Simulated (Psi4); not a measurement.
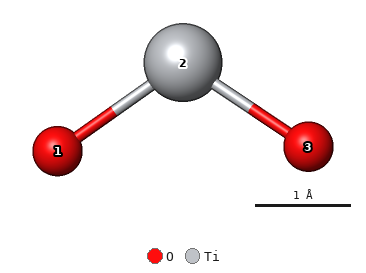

**Figure 1.** The structure (ball-and-stick view, seen at a tilt; atoms are numbered from 1 in the order of the input). Sticks mark near contacts.

## Single-point calculation, with input and output: TiO2

The run: single-point calculation of TiO2, SMILES [O]=[Ti]=[O]. Method and program: MP2/aug-cc-pVDZ, RHF (Psi4 1.11).

The geometry comes from this level: PBE0-D4/def2-TZVP.

The input (job.py):
```python
import psi4

psi4.set_memory('1600 MB')
psi4.set_num_threads(1)
psi4.set_output_file('run.log', False)

geom = psi4.geometry("""
0 1
O      1.74043776     1.75517762     0.84017224
Ti     0.25511303    -0.92974525     0.62663318
O     -1.99573976    -0.82543237    -1.46680542
units au
symmetry c1
no_reorient
no_com
""")

psi4.set_options({
    'basis': 'aug-cc-pVDZ',
    'puream': True,
    'e_convergence': 1e-09,
    'd_convergence': 1e-08,
    'scf_type': 'pk',
    'num_frozen_docc': 7,
    'mp2_type': 'conv',
})

energy_value, wavefunction = psi4.energy("mp2", return_wfn=True)
print('E =', round(energy_value, 9))
```

Command:
```bash
python job.py
```

Log:
```
h
    h
    h

    -----------------------------------------------------------------------

    Memory:     1.5 GiB
    Threads:    1
                ecpint, einsums, f̶o̶r̶t̶e̶, gauxc, gcp, g̶d̶m̶a̶, geometric, g̶p̶u̶_̶d̶f̶c̶c̶,
                i̶n̶t̶e̶g̶r̶a̶t̶o̶r̶x̶x̶, i̶p̶i̶, libefp, m̶d̶i̶, m̶p̶2̶d̶, m̶r̶c̶c̶, ooo,
                o̶p̶e̶n̶f̶e̶r̶m̶i̶o̶n̶p̶s̶i̶4̶, pcmsolver, p̶s̶i̶4̶f̶o̶c̶k̶c̶i̶, p̶s̶i̶x̶a̶s̶,
                p̶y̶e̶i̶n̶s̶u̶m̶s̶, r̶e̶s̶p̶, s̶i̶m̶i̶n̶t̶, s̶n̶s̶m̶p̶2̶,
                v̶2̶r̶d̶m̶_̶c̶a̶s̶s̶c̶f̶

   => Loading Basis Set <=

    Name: AUG-CC-PVDZ
    Role: ORBITAL
    Keyword: BASIS

         ---------------------------------------------------------
                                   SCF
                              RHF Reference
                        1 Threads,   1525 MiB Core
         ---------------------------------------------------------

  ==> Geometry <==

    Molecular point group: c1
    Full point group: C1

    Geometry (in Bohr), charge = 0, multiplicity = 1:

       Center              X                  Y                   Z               Mass
    ------------   -----------------  -----------------  -----------------  -----------------
         O            1.740437760000     1.755177620000     0.840172240000    15.994914619570
         TI           0.255113030000    -0.929745250000     0.626633180000    47.947941980000
         O           -1.995739760000    -0.825432370000    -1.466805420000    15.994914619570

  Running in c1 symmetry.

  Rotational constants: A =      0.81383  B =      0.29018  C =      0.21391 [cm^-1]
  Rotational constants: A =  24398.10494  B =   8699.23449  C =   6412.74615 [MHz]
  Nuclear repulsion =  127.009919192192925

  Charge       = 0
  Multiplicity = 1
  Electrons    = 38
  Nalpha       = 19
  Nbeta        = 19

  ==> Algorithm <==

  SCF Algorithm Type is PK.
  DIIS enabled.
  MOM disabled.
  Fractional occupation disabled.
  Guess Type is SAD.
  Energy threshold   = 1.00e-09
  Density threshold  = 1.00e-08
  Integral threshold = 1.00e-12

  ==> Primary Basis <==

  Basis Set: AUG-CC-PVDZ
    Blend: AUG-CC-PVDZ
    Number of shells: 37
    Number of basis functions: 105
    Number of Cartesian functions: 119
    Spherical Harmonics?: true
    Max angular momentum: 3

  ==> Integral Setup <==

  Using in-core PK algorithm.
   Calculation information:
      Number of atoms:                   3
      Number of AO shells:              37
      Number of primitives:            228
      Number of atomic orbitals:       119
      Number of basis functions:       105

      Integral cutoff                 1.00e-12
      Number of threads:                 1

  Performing in-core PK
  Using 30974790 doubles for integral storage.
  We computed 247252 shell quartets total.
  Whereas there are 247456 unique shell quartets.

  ==> DiskJK: Disk-Based J/K Matrices <==

    J tasked:                  Yes
    K tasked:                  Yes
    wK tasked:                  No
    Memory [MiB]:             1144
    Schwarz Cutoff:          1E-12

  Minimum eigenvalue in the overlap matrix is 5.0724840930E-05.
  Reciprocal condition number of the overlap matrix is 9.4416710314E-06.
    Using symmetric orthogonalization.

  ==> Pre-Iterations <==

  SCF Guess: Superposition of Atomic Densities via on-the-fly atomic UHF (no occupation information).

   -------------------------
    Irrep   Nso     Nmo
   -------------------------
     A        105     105
   -------------------------
    Total     105     105
   -------------------------

  ==> Iterations <==

                        Total Energy        Delta E     RMS |[F,P]|

   @RHF iter SAD:  -996.47834983927078   -9.96478e+02   0.00000e+00
   @RHF iter   1:  -997.45144011341154   -9.73090e-01   1.18001e-02 DIIS/ADIIS
   @RHF iter   2:  -991.32841492477394    6.12303e+00   4.15713e-02 DIIS/ADIIS
   @RHF iter   3:  -998.06761093400689   -6.73920e+00   4.52129e-03 DIIS/ADIIS
   @RHF iter   4:  -998.14286830358856   -7.52574e-02   6.23223e-04 DIIS/ADIIS
   @RHF iter   5:  -998.14482609968138   -1.95780e-03   1.34266e-04 DIIS/ADIIS
   @RHF iter   6:  -998.14503018252367   -2.04083e-04   5.66462e-05 DIIS
   @RHF iter   7:  -998.14511058217488   -8.03997e-05   1.91737e-05 DIIS
   @RHF iter   8:  -998.14512293286782   -1.23507e-05   8.30704e-06 DIIS
   @RHF iter   9:  -998.14512412530337   -1.19244e-06   5.14961e-06 DIIS
   @RHF iter  10:  -998.14512462177447   -4.96471e-07   2.22860e-06 DIIS
   @RHF iter  11:  -998.14512478466054   -1.62886e-07   1.17182e-06 DIIS
   @RHF iter  12:  -998.14512484629472   -6.16342e-08   4.44062e-07 DIIS
   @RHF iter  13:  -998.14512485514285   -8.84813e-09   1.48258e-07 DIIS
   @RHF iter  14:  -998.14512485595435   -8.11497e-10   6.29088e-08 DIIS
   @RHF iter  15:  -998.14512485611544   -1.61094e-10   2.30722e-08 DIIS
   @RHF iter  16:  -998.14512485613693   -2.14868e-11   9.51166e-09 DIIS
  Energy and wave function converged.

  ==> Post-Iterations <==

    Orbital Energies [Eh]
    ---------------------

    Doubly Occupied:

       1A   -183.406117     2A    -21.574810     3A    -20.518395
       4A    -20.518373     5A    -17.943230     6A    -17.942171
       7A    -17.941468     8A     -2.983947     9A     -1.932485
      10A     -1.917659    11A     -1.900465    12A     -1.176185
      13A     -1.157269    14A     -0.514071    15A     -0.498426
      16A     -0.463230    17A     -0.441221    18A     -0.440734
      19A     -0.411050

    Virtual:

      20A     -0.044864    21A      0.006305    22A      0.015376
      23A      0.021624    24A      0.029471    25A      0.040964
      26A      0.048287    27A      0.056728    28A      0.057318
      29A      0.060114    30A      0.061848    31A      0.067792
      32A      0.089376    33A      0.119566    34A      0.127680
      35A      0.133202    36A      0.145745    37A      0.148752
      38A      0.195150    39A      0.197125    40A      0.198346
      41A      0.204624    42A      0.234262    43A      0.253630
      44A      0.260207    45A      0.297841    46A      0.303052
      47A      0.316594    48A      0.318827    49A      0.320466
      50A      0.327796    51A      0.332771    52A      0.338316
      53A      0.363234    54A      0.397640    55A      0.422689
      56A      0.453907    57A      0.456589    58A      0.499956
      59A      0.515448    60A      0.649265    61A      0.685908
      62A      0.831303    63A      0.881260    64A      0.926461
      65A      0.963883    66A      1.014231    67A      1.099332
      68A      1.101288    69A      1.125390    70A      1.140704
      71A      1.167005    72A      1.208597    73A      1.231015
      74A      1.237745    75A      1.295251    76A      1.296400
      77A      1.322207    78A      1.441049    79A      1.506393
      80A      1.520485    81A      1.537650    82A      1.576428
      83A      1.636638    84A      1.761099    85A      1.826933
      86A      1.901642    87A      1.980468    88A      2.104702
      89A      2.117063    90A      2.178406    91A      2.299125
      92A      2.479783    93A      2.510090    94A      2.787657
      95A      2.920308    96A      3.686875    97A      3.721456
      98A      3.724551    99A      3.737515   100A      3.762506
     101A      3.765782   102A      3.774598   103A      3.827120
     104A      4.071114   105A      4.145832

    Final Occupation by Irrep:
              A
    DOCC [    19 ]
    NA   [    19 ]
    NB   [    19 ]

  @RHF Final Energy:  -998.14512485613693

   => Energetics <=

    Nuclear Repulsion Energy =            127.0099191921929247
    One-Electron Energy =               -1622.9474714705520455
    Two-Electron Energy =                 497.7924274222222039
    Total Energy =                       -998.1451248561369312

Computation Completed

Properties will be evaluated at   0.000000,   0.000000,   0.000000 [a0]

Properties computed using the SCF density matrix

 Multipole Moments:

 ------------------------------------------------------------------------------------
     Multipole            Electronic (a.u.)      Nuclear  (a.u.)        Total (a.u.)
 ------------------------------------------------------------------------------------

 L = 1.  Multiply by 2.5417464519 to convert [e a0] to [Debye]
 Dipole X            :         -2.8783685            3.5700707            0.6917022
 Dipole Y            :         10.4955903          -13.0164335           -2.5208432
 Dipole Z            :         -7.0740060            8.7728645            1.6988585
 Magnitude           :                                                    3.1175668

 ------------------------------------------------------------------------------------

	total time  =         53 seconds =       0.88 minutes
 MINTS: Wrapper to libmints.

   Calculation information:
      Number of threads:                 1
      Number of atoms:                   3
      Number of AO shells:              37
      Number of SO shells:              37
      Number of primitives:            228
      Number of atomic orbitals:       119
      Number of basis functions:       105

      Number of irreps:                  1
      Integral cutoff                 1.00e-12
      Number of functions per irrep: [ 105 ]

 OEINTS: Overlap, kinetic, potential, dipole, and quadrupole integrals
         stored in file 35.

      Computing two-electron integrals...done
      Computed 14013806 non-zero two-electron integrals.
        Stored in file 33.

  Module OCC Options:
  ----------------------------------------------------------------------------
  ACTIVE                        => (empty)
  BASIS_RELATIVISTIC            => (empty)
  BENCH                         => (empty)
  CACHELEVEL                    => (empty)
  CCL_ENERGY                    => (empty)
  CC_MAXITER                    => (empty)
  CC_TYPE                       => (empty)
  CEPA_OS_SCALE                 => (empty)
  CEPA_SOS_SCALE                => (empty)
  CEPA_SS_SCALE                 => (empty)
  CEPA_TYPE                     => (empty)
  CI_TYPE                       => (empty)
  CUBEPROP_BASIS_FUNCTIONS      => (empty)
  CUBEPROP_FILEPATH             => (empty)
  CUBEPROP_ISOCONTOUR_THRESHOLD => (empty)
  CUBEPROP_ORBITALS             => (empty)
  CUBEPROP_TASKS                => (empty)
  CUBIC_BASIS_TOLERANCE         => (empty)
  CUBIC_BLOCK_MAX_POINTS        => (empty)
  CUBIC_GRID_OVERAGE            => (empty)
  CUBIC_GRID_SPACING            => (empty)
  CUTOFF                        => (empty)
  DDX                           => (empty)
  DEBUG                         => (empty)
  DERTYPE                       => (empty)
  DF_BASIS_CC                   => (empty)
  DIE_IF_NOT_CONVERGED          => (empty)
  DIIS_MAX_VECS                 => (empty)
  DIIS_MIN_VECS                 => (empty)
  DKH_ORDER                     => (empty)
  DOCC                          => (empty)
  DO_DIIS                       => (empty)
  DO_LEVEL_SHIFT                => (empty)
  DO_SCS                        => (empty)
  DO_SOS                        => (empty)
  E3_SCALE                      => (empty)
  EA_POLES                      => (empty)
  EKT_EA                        => (empty)
  EKT_IP                        => (empty)
  EP_EA_POLES                   => (empty)
  EP_IP_POLES                   => (empty)
  EP_MAXITER                    => (empty)
  EXTERNAL_POTENTIAL_SYMMETRY   => (empty)
  E_CONVERGENCE                 => 1e-09           !
  FREEZE_CORE                   => (empty)
  FREEZE_CORE_POLICY            => (empty)
  FROZEN_DOCC                   => (empty)
  FROZEN_UOCC                   => (empty)
  INTEGRAL_PACKAGE              => (empty)
  IP_POLES                      => (empty)
  LEVEL_SHIFT                   => (empty)
  LITERAL_CFOUR                 => (empty)
  LS_THC_BASIS_TOLERANCE        => (empty)
  LS_THC_DF                     => (empty)
  LS_THC_PRUNING_SCHEME         => (empty)
  LS_THC_RADIAL_POINTS          => (empty)
  LS_THC_SPHERICAL_POINTS       => (empty)
  LS_THC_S_EPSILON              => (empty)
  LS_THC_WEIGHTS_TOLERANCE      => (empty)
  MAT_NUM_COLUMN_PRINT          => (empty)
  MAX_MOGRAD_CONVERGENCE        => (empty)
  MAX_RADIAL_MOMENT             => (empty)
  MBIS_D_CONVERGENCE            => (empty)
  MBIS_MAXITER                  => (empty)
  MBIS_PRUNING_SCHEME           => (empty)
  MBIS_RADIAL_POINTS            => (empty)
  MBIS_SPHERICAL_POINTS         => (empty)
  MOGRAD_DAMPING                => (empty)
  MOLDEN_WITH_VIRTUAL           => (empty)
  MO_MAXITER                    => (empty)
  MO_READ                       => (empty)
  MO_STEP_MAX                   => (empty)
  MO_WRITE                      => (empty)
  MP2_OS_SCALE                  => (empty)
  MP2_SOS_SCALE                 => (empty)
  MP2_SOS_SCALE2                => (empty)
  MP2_SS_SCALE                  => (empty)
  MP2_TYPE                      => CONV            !
  MP_TYPE                       => (empty)
  NAT_ORBS                      => (empty)
  NUM_FROZEN_DOCC               => 7               !
  NUM_FROZEN_UOCC               => (empty)
  NUM_GPUS                      => (empty)
  OCC_ORBS_PRINT                => (empty)
  OEPROP                        => (empty)
  OPT_METHOD                    => (empty)
  ORBITAL_OPTIMIZER_PACKAGE     => (empty)
  ORB_OPT                       => FALSE           !
  ORB_RESP_SOLVER               => (empty)
  ORTH_TYPE                     => (empty)
  OS_SCALE                      => (empty)
  PARENT_SYMMETRY               => (empty)
  PCG_BETA_TYPE                 => (empty)
  PCG_CONVERGENCE               => (empty)
  PCG_MAXITER                   => (empty)
  PCM                           => (empty)
  PE                            => (empty)
  PRINT                         => (empty)
  PRINT_NOONS                   => (empty)
  PROPERTIES                    => (empty)
  PROPERTIES_ORIGIN             => (empty)
  PUREAM                        => TRUE            !
  QC_MODULE                     => (empty)
  RAS1                          => (empty)
  RAS2                          => (empty)
  RAS3                          => (empty)
  RAS4                          => (empty)
  RELATIVISTIC                  => (empty)
  RELAXED                       => (empty)
  REMP_A                        => (empty)
  RESTRICTED_DOCC               => (empty)
  RESTRICTED_UOCC               => (empty)
  RMS_MOGRAD_CONVERGENCE        => (empty)
  R_CONVERGENCE                 => (empty)
  SCF_TYPE                      => PK              !
  SCREENING                     => (empty)
  SCS_TYPE                      => (empty)
  SOCC                          => (empty)
  SOS_TYPE                      => (empty)
  SPIN_SCALE_TYPE               => NONE            !
  SS_SCALE                      => (empty)
  SYMMETRIZE                    => (empty)
  TPDM_ABCD_TYPE                => (empty)
  WFN                           => (empty)
  WFN_TYPE                      => OMP2            !
  WRITER_FILE_LABEL             => (empty)
  ZORA_BASIS_TOLERANCE          => (empty)
  ZORA_NR_DEBUG                 => (empty)
  ZORA_PRUNING_SCHEME           => (empty)
  ZORA_RADIAL_POINTS            => (empty)
  ZORA_SPHERICAL_POINTS         => (empty)

 ==============================================================================
 ==============================================================================
 ==============================================================================

                             MP2

 ==============================================================================
 ==============================================================================
 ==============================================================================

	MO spaces per irreps...

	IRREP   FC    OCC   VIR  FV
	==============================
	   A     7    12    86    0
	==============================

	Memory is   1600 MB
	Cost of iabc is     88 MB
	Cost of abcd is    416 MB
	Switching to the incore algorithm for iabc..
	Switching to the incore algorithm for abcd..

	Computing MP2 energy using SCF MOs (Canonical MP2)...
	==============================================================================
	Nuclear Repulsion Energy (a.u.)    :   127.00991919219292
	SCF Energy (a.u.)                  :  -998.14512485613693
	REF Energy (a.u.)                  :  -998.14512485613693
	Alpha-Alpha Contribution (a.u.)    :    -0.12666194671026
	Alpha-Beta Contribution (a.u.)     :    -0.56831853995225
	Beta-Beta Contribution (a.u.)      :    -0.12666194671026
	Scaled_SS Correlation Energy (a.u.):    -0.08444129780684
	Scaled_OS Correlation Energy (a.u.):    -0.68198224794270
	SCS-MP2 Total Energy (a.u.)        :  -998.91154840188642
	SOS-MP2 Total Energy (a.u.)        :  -998.82710710407969
	SCSN-MP2 Total Energy (a.u.)       :  -998.59097490855709
	SCS-MP2-VDW Total Energy (a.u.)    :  -998.99923453398617
	SOS-PI-MP2 Total Energy (a.u.)     :  -998.94077081207013
	MP2 Correlation Energy (a.u.)      :    -0.82164243337277
	MP2 Total Energy (a.u.)            :  -998.96676728950968
	==============================================================================

	total time  =          2 seconds =       0.03 minutes
```

Standard output:
```
E = -998.96676729
```

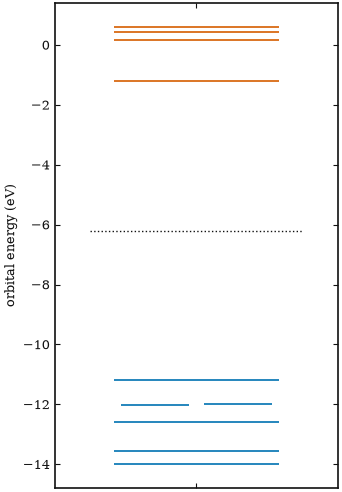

**Figure 2.** Orbital energies near the frontier (SCF reference); the dotted line parts filled from empty levels, and levels within 0.02 eV of each other stand side by side. Highest filled −11.19 eV, lowest empty −1.22 eV, 9.97 eV apart.

Summary:

- outcome: converged
- total energy: −998.966767 hartree
- SCF energy: −998.145125 hartree
- MP2 energy: −998.966767 hartree
- correlation energy: −0.821642 hartree
- basis functions: 105
- HOMO of the SCF reference: −11.19 eV
- LUMO of the SCF reference: −1.22 eV
- hardware: 1 thread of Intel Xeon (Granite Rapids), 12 GiB of memory available, shared host
- wall time: 90 s
- peak memory: 1.4 GiB
